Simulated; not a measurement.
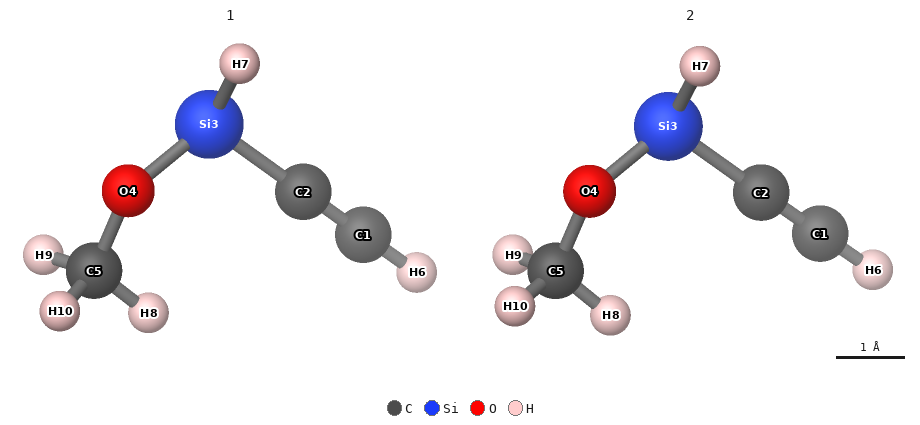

Two geometries of C3H5OSi (multiplicity 2), drawn at one scale. One is the start of a relaxation, the other its converged end. Style: ball-and-stick. Shown at a tilt.

All numbers below come from an electronic-structure code, UKS PBE0-D4/def2-TZVP. (force threshold 0.005 eV/Å; at most 150 steps)

> Which one is relaxed?

Structure 2 is the relaxed one. The start comes from PBE-D4/def2-SVP. The atom that moves furthest after the best rigid fit is H9 (0.15 Å). By element the largest moves are H 0.15 Å, C 0.05 Å, Si 0.04 Å, O 0.02 Å. Near-neighbour distances that change, for instance: Si3–O4 1.683 → 1.639 Å, C1–C2 1.234 → 1.210 Å, C5–H10 1.110 → 1.091 Å, Si3–H7 1.502 → 1.483 Å. After 11 accepted moves (13 points after the start) the energy has fallen by 2.01 kcal/mol. The largest force component goes from 1.4 to 0.0024 eV/Å. The line search rejected the trial steps at points 3, 5 of the run, counted from 0.

Cost: the PBE0-D4/def2-TZVP relaxation behind this (10 atoms in its input) took 46 s on 4 threads of Arm Neoverse V2. Launch command: `dft run in.yaml --threads 4 --pin off --events-out ev --progress --plain --max-ram 10444MiB`. The host was shared, and the program was a development build.
